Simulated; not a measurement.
**BPH₅ClO: geometry relaxation (part 2 of 2)**

BPH₅ClO; RKS revPBE/6-31G*. It belongs to a series of runs on one base structure; here: end point A relaxed.

Geometry of the input (Å):
```
B  -0.0642  -0.2899  -0.0271
Cl 0.0009  -1.1706  1.5862
O  0.9963  -0.3193  -0.8677
H  1.7286  -0.8374  -0.4754
H  -1.0777  0.2508  -0.3540
P  -0.0610  2.6675  0.9748
H  0.8349  3.3136  1.8966
H  0.9929  2.3993  0.0454
H  0.0906  1.4022  1.6150
```

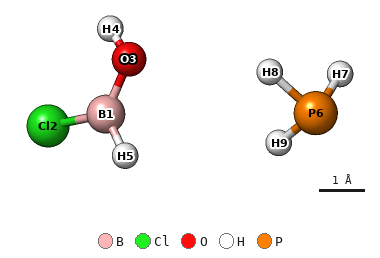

Figure 1. The geometry at step 25 of the log (ball-and-stick view, seen on its broad side; atoms are numbered from 1 in the order of the input).

## Trajectory as extended XYZ, continued
```
9
Properties=species:S:1:pos:R:3:forces:R:3 step=12 energy=-24612.04967
B    -0.1106   -0.9548   -0.2154   -0.0046   0.0133   0.0347
Cl   -0.0932   -2.1112    1.1532   -0.0019   0.0008  -0.0162
O     1.0049   -0.7002   -0.9476    0.0051  -0.0069  -0.0059
H     1.7759   -1.2219   -0.6397    0.0019   0.0036  -0.0032
H    -1.1288   -0.3831   -0.4852   -0.0002  -0.0083  -0.0076
P     0.0364    3.5309    1.2226    0.0033  -0.0004  -0.0077
H     1.1159    4.0137    2.0393   -0.0016  -0.0049   0.0029
H     0.9330    2.9217    0.2792   -0.0063  -0.0023   0.0031
H    -0.0921    2.3210    1.9873    0.0043   0.0051  -0.0001
9
Properties=species:S:1:pos:R:3:forces:R:3 step=13 energy=-24612.04919 accepted=F
B    -0.1068   -0.9552   -0.2011    0.0134  -0.0853  -0.0734
Cl   -0.1068   -2.2317    1.0626    0.0306   0.0917  -0.0633
O     1.0194   -0.6356   -0.8977   -0.1396  -0.0380   0.1479
H     1.7828   -1.1769   -0.6065    0.0570   0.0045  -0.0239
H    -1.1345   -0.3905   -0.4516    0.0384   0.0312   0.0153
P     0.0539    3.5583    1.2085    0.0145  -0.0344  -0.0090
H     1.1746    4.0019    1.9919   -0.0047  -0.0129  -0.0078
H     0.8934    2.8621    0.2703   -0.0188   0.0156   0.0302
H    -0.1348    2.3838    2.0174    0.0093   0.0276  -0.0160
9
Properties=species:S:1:pos:R:3:forces:R:3 step=14 energy=-24612.05024
B    -0.1101   -0.9525   -0.2073    0.0078  -0.0033   0.0139
Cl   -0.0994   -2.1704    1.1085    0.0039   0.0233  -0.0339
O     1.0118   -0.6594   -0.9173   -0.0355  -0.0245   0.0377
H     1.7800   -1.1918   -0.6211    0.0168   0.0092  -0.0117
H    -1.1309   -0.3792   -0.4638    0.0069  -0.0016  -0.0040
P     0.0446    3.5389    1.2107    0.0115  -0.0175   0.0044
H     1.1441    3.9995    2.0134    0.0022   0.0042  -0.0069
H     0.9140    2.8839    0.2722   -0.0053   0.0052   0.0057
H    -0.1128    2.3472    1.9986   -0.0083   0.0051  -0.0054
9
Properties=species:S:1:pos:R:3:forces:R:3 step=15 energy=-24612.05012 accepted=F
B    -0.1099   -0.9424   -0.1929    0.0590  -0.0343  -0.0118
Cl   -0.1076   -2.2454    1.0460    0.0226   0.1105  -0.1084
O     1.0202   -0.5936   -0.8700   -0.1433  -0.0871   0.1446
H     1.7860   -1.1379   -0.5893    0.0387   0.0165  -0.0270
H    -1.1350   -0.3675   -0.4300    0.0222  -0.0028   0.0046
P     0.0572    3.5362    1.1916    0.0314  -0.0443  -0.0137
H     1.1837    3.9737    1.9707   -0.0131  -0.0136  -0.0047
H     0.8905    2.8242    0.2590   -0.0299   0.0205   0.0336
H    -0.1439    2.3691    2.0088    0.0123   0.0345  -0.0172
9
Properties=species:S:1:pos:R:3:forces:R:3 step=16 energy=-24612.05079
B    -0.1103   -0.9424   -0.1972    0.0075  -0.0140  -0.0114
Cl   -0.1026   -2.2032    1.0775    0.0082   0.0309  -0.0318
O     1.0150   -0.6203   -0.8901   -0.0501  -0.0296   0.0594
H     1.7835   -1.1572   -0.6028    0.0226   0.0113  -0.0155
H    -1.1339   -0.3703   -0.4455    0.0113   0.0042   0.0014
P     0.0514    3.5306    1.1978    0.0095  -0.0133  -0.0018
H     1.1637    3.9801    1.9892   -0.0012  -0.0018  -0.0025
H     0.9035    2.8468    0.2639   -0.0081   0.0025   0.0080
H    -0.1290    2.3522    2.0010    0.0003   0.0098  -0.0058
9
Properties=species:S:1:pos:R:3:forces:R:3 step=17 energy=-24612.05126
B    -0.1136   -0.9406   -0.1929    0.0505   0.0334   0.0167
Cl   -0.1047   -2.2377    1.0455    0.0077   0.0325  -0.0535
O     1.0166   -0.5813   -0.8611   -0.0846  -0.0620   0.0706
H     1.7879   -1.1190   -0.5826    0.0199   0.0130  -0.0177
H    -1.1385   -0.3651   -0.4278    0.0057  -0.0145  -0.0141
P     0.0598    3.5253    1.1845    0.0143  -0.0240  -0.0048
H     1.1837    3.9628    1.9666   -0.0040  -0.0065  -0.0051
H     0.8937    2.8101    0.2570   -0.0134   0.0096   0.0177
H    -0.1436    2.3617    2.0046    0.0039   0.0184  -0.0097
9
Properties=species:S:1:pos:R:3:forces:R:3 step=18 energy=-24612.05048 accepted=F
B    -0.1140   -0.9196   -0.1668    0.0598  -0.1230  -0.1411
Cl   -0.1071   -2.2897    0.9940    0.0191   0.1108  -0.0458
O     1.0166   -0.5257   -0.8172   -0.0937  -0.0510   0.1443
H     1.7927   -1.0677   -0.5593   -0.0051   0.0281  -0.0115
H    -1.1478   -0.3633   -0.4088    0.0187   0.0356   0.0554
P     0.0709    3.5150    1.1624    0.0324  -0.0478  -0.0053
H     1.2081    3.9362    1.9347   -0.0085  -0.0048  -0.0079
H     0.8840    2.7576    0.2485   -0.0258   0.0231   0.0291
H    -0.1621    2.3734    2.0063    0.0031   0.0289  -0.0171
9
Properties=species:S:1:pos:R:3:forces:R:3 step=19 energy=-24612.05205
B    -0.1158   -0.9358   -0.1853    0.0297  -0.0217   0.0063
Cl   -0.1036   -2.2629    1.0213    0.0015   0.0436  -0.0438
O     1.0147   -0.5562   -0.8395   -0.0365  -0.0365   0.0471
H     1.7900   -1.0936   -0.5708    0.0032   0.0181  -0.0114
H    -1.1442   -0.3674   -0.4203    0.0012  -0.0015   0.0036
P     0.0657    3.5223    1.1742    0.0170  -0.0162  -0.0013
H     1.1955    3.9519    1.9519   -0.0036   0.0009  -0.0019
H     0.8912    2.7871    0.2556   -0.0120   0.0032   0.0085
H    -0.1522    2.3708    2.0067   -0.0004   0.0100  -0.0071
9
Properties=species:S:1:pos:R:3:forces:R:3 step=20 energy=-24612.05265
B    -0.1190   -0.9339   -0.1802    0.0279  -0.0443   0.0147
Cl   -0.1024   -2.2890    0.9956   -0.0009   0.0528  -0.0467
O     1.0121   -0.5285   -0.8165   -0.0151  -0.0247   0.0318
H     1.7927   -1.0624   -0.5560   -0.0101   0.0176  -0.0059
H    -1.1512   -0.3712   -0.4119   -0.0030   0.0001   0.0076
P     0.0742    3.5188    1.1632    0.0088  -0.0153  -0.0051
H     1.2093    3.9422    1.9365   -0.0014  -0.0041  -0.0023
H     0.8878    2.7593    0.2540   -0.0082   0.0059   0.0103
H    -0.1622    2.3809    2.0092    0.0020   0.0120  -0.0044
9
Properties=species:S:1:pos:R:3:forces:R:3 step=21 energy=-24612.05335
B    -0.1245   -0.9334   -0.1745    0.0522  -0.0644   0.0282
Cl   -0.0998   -2.3277    0.9568    0.0010   0.0806  -0.0681
O     1.0074   -0.4877   -0.7827   -0.0223  -0.0278   0.0325
H     1.7965   -1.0143   -0.5327   -0.0275   0.0144   0.0009
H    -1.1628   -0.3800   -0.4004   -0.0048  -0.0022   0.0077
P     0.0868    3.5146    1.1464    0.0129  -0.0300  -0.0061
H     1.2302    3.9271    1.9132   -0.0012  -0.0036  -0.0011
H     0.8843    2.7189    0.2531   -0.0158   0.0122   0.0187
H    -0.1768    2.3987    2.0145    0.0055   0.0208  -0.0127
9
Properties=species:S:1:pos:R:3:forces:R:3 step=22 energy=-24612.05372
B    -0.1304   -0.9348   -0.1689    0.0853  -0.0818   0.0333
Cl   -0.0957   -2.3719    0.9112    0.0078   0.1255  -0.0986
O     1.0012   -0.4445   -0.7451   -0.0535  -0.0523   0.0529
H     1.7986   -0.9635   -0.5055   -0.0400   0.0125   0.0043
H    -1.1761   -0.3925   -0.3883   -0.0013  -0.0053   0.0085
P     0.1008    3.5121    1.1284    0.0235  -0.0666  -0.0066
H     1.2525    3.9134    1.8891   -0.0025  -0.0046  -0.0017
H     0.8811    2.6779    0.2531   -0.0304   0.0315   0.0356
H    -0.1906    2.4200    2.0197    0.0111   0.0410  -0.0278
9
Properties=species:S:1:pos:R:3:forces:R:3 step=23 energy=-24612.05450
B    -0.1320   -0.9380   -0.1668    0.0537  -0.0488  -0.0096
Cl   -0.0935   -2.3838    0.8946    0.0078   0.0631  -0.0438
O     0.9982   -0.4373   -0.7355   -0.0304  -0.0317   0.0421
H     1.7970   -0.9548   -0.4973   -0.0343   0.0123   0.0019
H    -1.1804   -0.4006   -0.3854    0.0017   0.0036   0.0098
P     0.1043    3.5148    1.1252    0.0236  -0.0609  -0.0044
H     1.2568    3.9139    1.8857   -0.0022  -0.0023  -0.0022
H     0.8822    2.6753    0.2533   -0.0284   0.0284   0.0319
H    -0.1912    2.4267    2.0198    0.0085   0.0362  -0.0258
9
Properties=species:S:1:pos:R:3:forces:R:3 step=24 energy=-24612.05518
B    -0.1342   -0.9533   -0.1677    0.0252  -0.0326  -0.0086
Cl   -0.0895   -2.4183    0.8630    0.0036   0.0252  -0.0164
O     0.9943   -0.4348   -0.7213   -0.0052  -0.0072   0.0152
H     1.7946   -0.9534   -0.4915   -0.0219   0.0083   0.0040
H    -1.1848   -0.4172   -0.3778   -0.0030   0.0064   0.0067
P     0.1118    3.5342    1.1236    0.0160  -0.0395  -0.0045
H     1.2671    3.9225    1.8851    0.0004   0.0000  -0.0012
H     0.8809    2.6815    0.2582   -0.0189   0.0175   0.0206
H    -0.1990    2.4550    2.0222    0.0039   0.0220  -0.0158
9
Properties=species:S:1:pos:R:3:forces:R:3 step=25 energy=-24612.05612
B    -0.1461   -0.9915   -0.1704    0.1176   0.0552   0.0022
Cl   -0.0726   -2.5237    0.7579    0.0129   0.0553  -0.0506
O     0.9766   -0.3931   -0.6607   -0.1281  -0.0953   0.0659
H     1.7889   -0.8999   -0.4481   -0.0104   0.0010  -0.0030
H    -1.2092   -0.4693   -0.3546    0.0069  -0.0163  -0.0137
P     0.1423    3.5715    1.1052    0.0184  -0.0546  -0.0061
H     1.3096    3.9295    1.8640   -0.0076  -0.0071   0.0006
H     0.8773    2.6600    0.2698   -0.0260   0.0271   0.0282
H    -0.2256    2.5328    2.0308    0.0163   0.0348  -0.0235
9
Properties=species:S:1:pos:R:3:forces:R:3 step=26 energy=-24612.05649
B    -0.1507   -1.0202   -0.1623    0.1059  -0.0130  -0.0813
Cl   -0.0591   -2.6074    0.6728    0.0134   0.1255  -0.0520
O     0.9644   -0.3824   -0.6203   -0.1336  -0.1202   0.1056
H     1.7807   -0.8924   -0.4318    0.0052   0.0136  -0.0034
H    -1.2214   -0.5108   -0.3384    0.0083  -0.0045   0.0322
P     0.1622    3.6138    1.0970    0.0170  -0.0445   0.0029
H     1.3342    3.9468    1.8604   -0.0102  -0.0064  -0.0039
H     0.8745    2.6679    0.2815   -0.0183   0.0207   0.0196
H    -0.2436    2.6008    2.0347    0.0123   0.0289  -0.0198
9
Properties=species:S:1:pos:R:3:forces:R:3 step=27 energy=-24612.05679
B    -0.1597   -1.0450   -0.1715    0.1151   0.1334   0.0318
Cl   -0.0412   -2.6633    0.5930    0.0190   0.0813  -0.0689
O     0.9472   -0.3504   -0.5675   -0.1678  -0.2114   0.0808
H     1.7703   -0.8538   -0.3894    0.0104   0.0309  -0.0171
H    -1.2398   -0.5439   -0.3168    0.0230  -0.0348  -0.0265
P     0.1802    3.6287    1.0809    0.0237  -0.0477   0.0184
H     1.3551    3.9482    1.8456   -0.0061   0.0045  -0.0110
H     0.8764    2.6553    0.2846   -0.0189   0.0204   0.0181
H    -0.2472    2.6403    2.0349    0.0015   0.0233  -0.0257
9
Properties=species:S:1:pos:R:3:forces:R:3 step=28 energy=-24612.05835
B    -0.1578   -1.0358   -0.1612    0.0162   0.0580  -0.0250
Cl   -0.0420   -2.6606    0.5818    0.0072   0.0155  -0.0123
O     0.9488   -0.3497   -0.5594   -0.0402  -0.0911   0.0420
H     1.7708   -0.8577   -0.3902    0.0056   0.0298  -0.0101
H    -1.2363   -0.5340   -0.3114    0.0108  -0.0138   0.0053
P     0.1779    3.6224    1.0789    0.0102  -0.0182   0.0033
H     1.3531    3.9465    1.8406   -0.0030  -0.0004  -0.0036
H     0.8741    2.6508    0.2822   -0.0085   0.0088   0.0086
H    -0.2474    2.6342    2.0325    0.0017   0.0114  -0.0082
9
Properties=species:S:1:pos:R:3:forces:R:3 step=29 energy=-24612.05886
B    -0.1592   -1.0392   -0.1624    0.0172  -0.0244   0.0086
Cl   -0.0329   -2.6741    0.5576   -0.0058   0.0043  -0.0041
O     0.9454   -0.3462   -0.5476   -0.0199   0.0090  -0.0001
H     1.7720   -0.8472   -0.3837    0.0005   0.0016  -0.0003
H    -1.2414   -0.5450   -0.3059    0.0076   0.0075  -0.0043
P     0.1873    3.6300    1.0731    0.0007   0.0012   0.0010
H     1.3667    3.9397    1.8339    0.0012  -0.0005  -0.0017
H     0.8645    2.6344    0.2912    0.0002  -0.0013   0.0006
H    -0.2611    2.6639    2.0377   -0.0018   0.0026   0.0002
9
Properties=species:S:1:pos:R:3:forces:R:3 step=30 energy=-24612.05927
B    -0.1618   -1.0515   -0.1608    0.0332  -0.0552   0.0035
Cl   -0.0216   -2.7087    0.5070   -0.0057   0.0320  -0.0103
O     0.9372   -0.3362   -0.5212   -0.0321   0.0148   0.0070
H     1.7697   -0.8311   -0.3688   -0.0044  -0.0068   0.0005
H    -1.2488   -0.5653   -0.2941    0.0087   0.0123  -0.0011
P     0.2010    3.6451    1.0641    0.0032  -0.0148  -0.0016
H     1.3854    3.9380    1.8237   -0.0022  -0.0021   0.0025
H     0.8565    2.6198    0.3013   -0.0080   0.0073   0.0069
H    -0.2764    2.7062    2.0425    0.0073   0.0123  -0.0073
9
Properties=species:S:1:pos:R:3:forces:R:3 step=31 energy=-24612.05888 accepted=F
B    -0.1670   -1.0807   -0.1596    0.0949  -0.1088   0.0146
Cl    0.0034   -2.7837    0.3951   -0.0048   0.1749  -0.0551
O     0.9185   -0.3154   -0.4599   -0.0718  -0.0712   0.0344
H     1.7630   -0.7988   -0.3358   -0.0314   0.0001   0.0002
H    -1.2635   -0.6099   -0.2699    0.0132   0.0004   0.0049
P     0.2303    3.6793    1.0444    0.0157  -0.1237   0.0173
H     1.4247    3.9353    1.8031   -0.0127  -0.0053  -0.0017
H     0.8363    2.5902    0.3223   -0.0428   0.0719   0.0483
H    -0.3044    2.7999    2.0542    0.0397   0.0615  -0.0629
9
Properties=species:S:1:pos:R:3:forces:R:3 step=32 energy=-24612.05977
B    -0.1639   -1.0702   -0.1630   -0.0067  -0.0708   0.0329
Cl   -0.0082   -2.7477    0.4523   -0.0041   0.0595  -0.0260
O     0.9264   -0.3288   -0.4918    0.0191   0.0055  -0.0033
H     1.7645   -0.8187   -0.3532   -0.0098   0.0036  -0.0011
H    -1.2550   -0.5900   -0.2842    0.0013  -0.0006  -0.0030
P     0.2159    3.6663    1.0557    0.0092  -0.0390   0.0089
H     1.4053    3.9387    1.8155   -0.0022   0.0004  -0.0036
H     0.8453    2.6093    0.3129   -0.0139   0.0208   0.0149
H    -0.2891    2.7574    2.0496    0.0070   0.0205  -0.0197
9
Properties=species:S:1:pos:R:3:forces:R:3 step=33 energy=-24612.05971 accepted=F
B    -0.1668   -1.0920   -0.1591    0.0737  -0.0889  -0.0149
Cl    0.0079   -2.8001    0.3714   -0.0066   0.1420  -0.0370
O     0.9162   -0.3208   -0.4510   -0.0377  -0.0640   0.0333
H     1.7610   -0.8059   -0.3345   -0.0296   0.0098   0.0010
H    -1.2631   -0.6210   -0.2675    0.0001  -0.0021   0.0170
P     0.2354    3.6938    1.0449    0.0138  -0.0849   0.0083
H     1.4331    3.9398    1.8016   -0.0128  -0.0054  -0.0004
H     0.8273    2.5944    0.3296   -0.0307   0.0510   0.0337
H    -0.3096    2.8280    2.0585    0.0296   0.0424  -0.0410
9
Properties=species:S:1:pos:R:3:forces:R:3 step=34 energy=-24612.06008
B    -0.1660   -1.0852   -0.1676    0.0314  -0.0296   0.0606
Cl    0.0019   -2.7731    0.4129   -0.0051   0.0432  -0.0303
O     0.9204   -0.3262   -0.4725   -0.0159  -0.0098  -0.0094
H     1.7624   -0.8116   -0.3417   -0.0111  -0.0019  -0.0013
H    -1.2601   -0.6091   -0.2759    0.0007  -0.0043  -0.0200
P     0.2272    3.6822    1.0511    0.0063  -0.0309   0.0035
H     1.4215    3.9390    1.8087   -0.0041  -0.0022  -0.0008
H     0.8341    2.6021    0.3233   -0.0122   0.0177   0.0134
H    -0.3001    2.7982    2.0555    0.0101   0.0178  -0.0156
9
Properties=species:S:1:pos:R:3:forces:R:3 step=35 energy=-24612.05812 accepted=F
B    -0.1658   -1.0913   -0.1470    0.0124  -0.0784  -0.2044
Cl    0.0109   -2.7968    0.3708    0.0007   0.0364   0.0458
O     0.9149   -0.3258   -0.4569   -0.0182   0.0152   0.0732
H     1.7595   -0.8094   -0.3383   -0.0051  -0.0012   0.0041
H    -1.2641   -0.6297   -0.2782    0.0101   0.0258   0.0810
P     0.2378    3.6973    1.0458    0.0050  -0.0143   0.0055
H     1.4346    3.9380    1.8046   -0.0008  -0.0005  -0.0044
H     0.8232    2.5962    0.3334   -0.0048   0.0086   0.0068
H    -0.3096    2.8377    2.0595    0.0006   0.0084  -0.0077
9
Properties=species:S:1:pos:R:3:forces:R:3 step=36 energy=-24612.06049
B    -0.1661   -1.0909   -0.1639    0.0162  -0.0213   0.0043
Cl    0.0070   -2.7846    0.3924   -0.0020   0.0202  -0.0084
O     0.9173   -0.3255   -0.4632   -0.0100  -0.0006   0.0029
H     1.7607   -0.8096   -0.3382   -0.0056  -0.0016   0.0008
H    -1.2619   -0.6191   -0.2745    0.0013   0.0011   0.0001
P     0.2329    3.6900    1.0484    0.0045  -0.0158   0.0033
H     1.4290    3.9378    1.8060   -0.0013  -0.0006  -0.0019
H     0.8275    2.5985    0.3289   -0.0062   0.0089   0.0069
H    -0.3051    2.8195    2.0580    0.0030   0.0098  -0.0079
9
Properties=species:S:1:pos:R:3:forces:R:3 step=37 energy=-24612.06070
B    -0.1664   -1.0978   -0.1641    0.0148  -0.0041  -0.0044
Cl    0.0124   -2.7965    0.3721   -0.0002   0.0077  -0.0036
O     0.9141   -0.3243   -0.4535   -0.0126  -0.0044   0.0046
H     1.7592   -0.8067   -0.3334   -0.0029  -0.0014   0.0011
H    -1.2638   -0.6286   -0.2711    0.0008   0.0000   0.0020
P     0.2388    3.6979    1.0458    0.0037  -0.0101   0.0012
H     1.4372    3.9366    1.8027   -0.0015  -0.0011  -0.0010
H     0.8208    2.5944    0.3346   -0.0048   0.0059   0.0050
H    -0.3108    2.8413    2.0607    0.0026   0.0074  -0.0049
9
Properties=species:S:1:pos:R:3:forces:R:3 step=38 energy=-24612.06099
B    -0.1669   -1.1084   -0.1650    0.0148   0.0166  -0.0085
Cl    0.0212   -2.8148    0.3409    0.0019   0.0004  -0.0019
O     0.9091   -0.3225   -0.4385   -0.0160  -0.0165   0.0069
H     1.7569   -0.8020   -0.3257   -0.0009   0.0008   0.0008
H    -1.2667   -0.6433   -0.2656    0.0002  -0.0035   0.0025
P     0.2483    3.7101    1.0413    0.0037  -0.0122   0.0023
H     1.4499    3.9337    1.7978   -0.0016  -0.0010  -0.0017
H     0.8094    2.5872    0.3437   -0.0050   0.0075   0.0059
H    -0.3198    2.8762    2.0650    0.0029   0.0079  -0.0062
```

## Key numbers

```csv
quantity,value
outcome,converged
total energy,−24612.0610 eV
mean-field energy,−24612.0610 eV
largest force (length of the vector) at the end,0.024 eV/Å
wall time,2.7 min
peak memory,0.15 GiB
```

Hardware used: one thread of Arm Neoverse N1. The host was shared with other jobs. The program was a development build.
